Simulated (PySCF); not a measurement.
C$_{6}$H$_{7}$F$_{3}$O

```xyz
17

C     1.9033   -1.0604    0.5046
C     1.9706    0.2455    0.6745
C     0.9184    1.2450    0.2733
C    -0.3421    0.6072   -0.2190
C    -0.6884    0.4421   -1.4814
O    -1.1150    0.1872    0.8839
C    -2.1103   -0.6544    0.7125
F    -2.5808   -1.0185    1.9019
F    -3.1567   -0.1523    0.0296
F    -1.7720   -1.7849    0.0673
H     2.7000   -1.7094    0.8249
H     1.0575   -1.5424    0.0433
H     2.8405    0.6916    1.1383
H     0.6766    1.8584    1.1451
H     1.3228    1.8987   -0.5021
H    -1.5979   -0.0328   -1.8013
H    -0.0333    0.7916   -2.2568
```

Geometry: GFN2-xTB.

The calculation used PBE0/pcSseg-1, SCF density, gas phase, non-relativistic (PySCF 2.14.0).

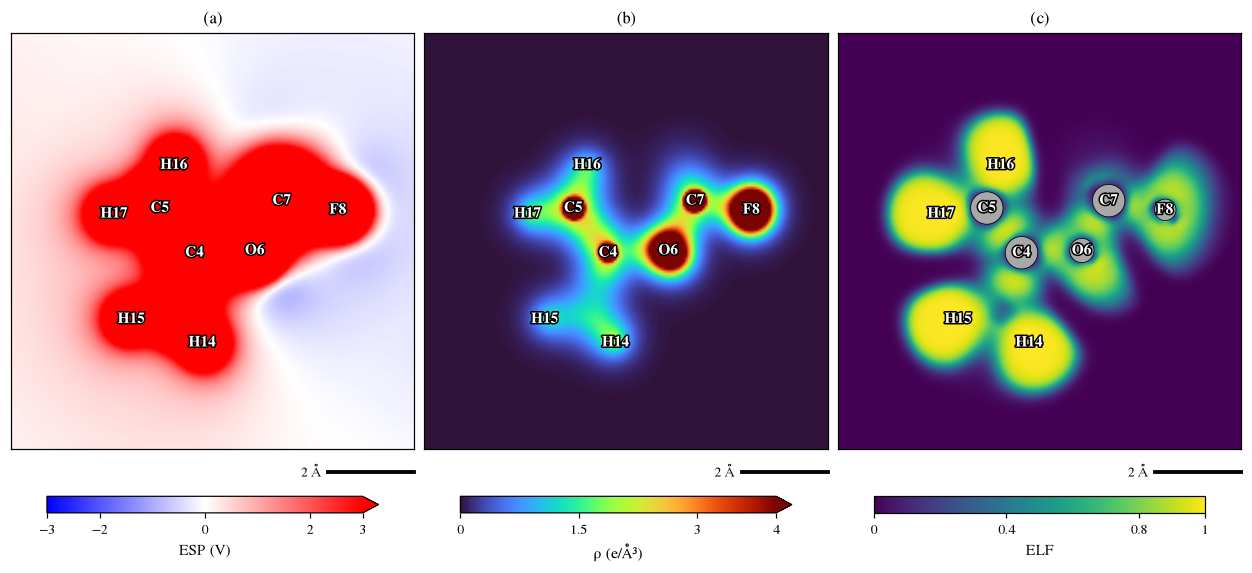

Figure 1. (a) electrostatic potential; (b) total electron density; (c) electron localisation function on the plane of atoms O6, C7 and F8. Grey discs cover the atomic cores in the ELF map.

### Describe what can be read from this map.

The plane passes through C, O, F and H nuclei. C–O (1.31 Å): the density is about 2.7 e/Å³ at the midpoint; the ELF peaks at about 0.90 between the atoms: a shared but strongly polarised pair. C–C (1.32 Å): ρ is about 2.3 e/Å³ halfway; the ELF peaks at about 0.90 between the atoms: a multiple bond. C–F (1.33 Å): ρ is about 2.5 e/Å³ halfway; the ELF peaks at about 0.85 between the atoms; a polar covalent bond. C–H (1.07 Å): the density is about 2 e/Å³ at the midpoint; the ELF climbs to about 1 towards the hydrogen, as it does in any bond to H (an ordinary covalent bond to hydrogen). C–O (1.41 Å): the density is about 2 e/Å³ at the midpoint, with its minimum of 1.7 e/Å³ about 0.5 Å from C; the ELF peaks at about 0.90 between the atoms; a polar covalent bond. The ELF also peaks beside O6 and F8, away from the bonds: lone-pair regions. In this plane, outside the dense part of the molecule, the potential is most negative (−0.8 V) near O6.

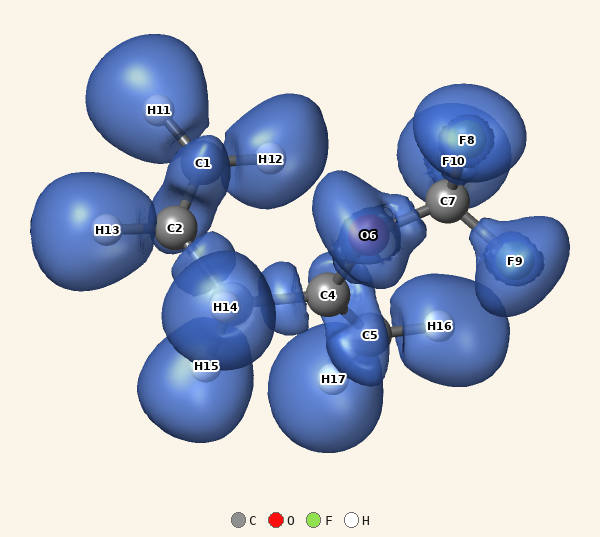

Figure 2. Isosurface of the ELF at 0.75 (blue), seen across its widest extent. Only the valence region is drawn (cores and ρ < 0.01 e/Å³ removed).

### Where are the electrons localised?

The surface consists of four regions between bonded C–C atoms (shared pairs), seven regions around hydrogen nuclei, three regions on F in which the atom's valence shell and bonds are merged and one region on O in which the atom's valence shell and bonds are merged.

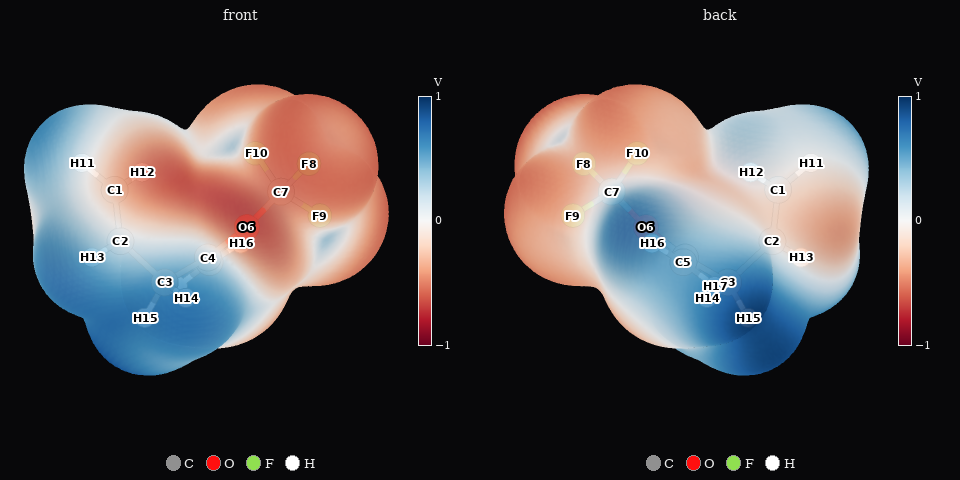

Figure 3. The molecular electrostatic potential painted on the density surface at 0.001 e/bohr³, seen from the front and from behind; red is negative and blue positive.

### Which sites attract a positive test charge, and which a negative one?

A positive charge is drawn to the negative regions and a negative charge to the positive ones. The most negative region (about −0.7 V) lies over C1, C2 and O6, the most positive (about +0.9 V) over H15 and H17.

### How polar is the molecule by this calculation?

Its dipole moment is 2.65 D.

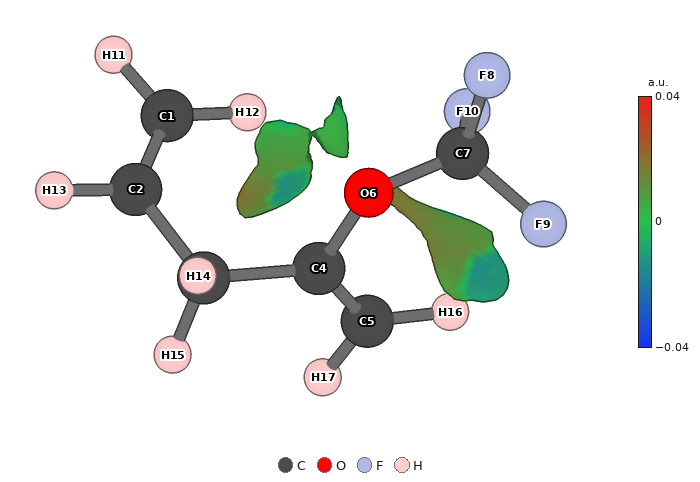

Figure 4. Non-covalent interaction (NCI) plot: the surface where the reduced density gradient is 0.6, for densities under 0.05 a.u., coloured by sign(λ₂)ρ; seen at a tilt.

### What holds or crowds the atoms apart from the covalent bonds?

Between H16 and C5 on one side and F9 and C7 on the other: a weak contact, attractive (blue-green) on one side and crowded (olive to red) on the other; between H12 and C1 on one side and C4 on the other: a weak contact, attractive (blue-green) on one side and crowded (olive to red) on the other; between H12 on one side and F10 on the other: a weak contact (green).

Time and hardware: the PBE0/pcSseg-1 NMR shielding run behind this (17 atoms in its input) needed 75 s of wall time on one thread (processor not recorded).
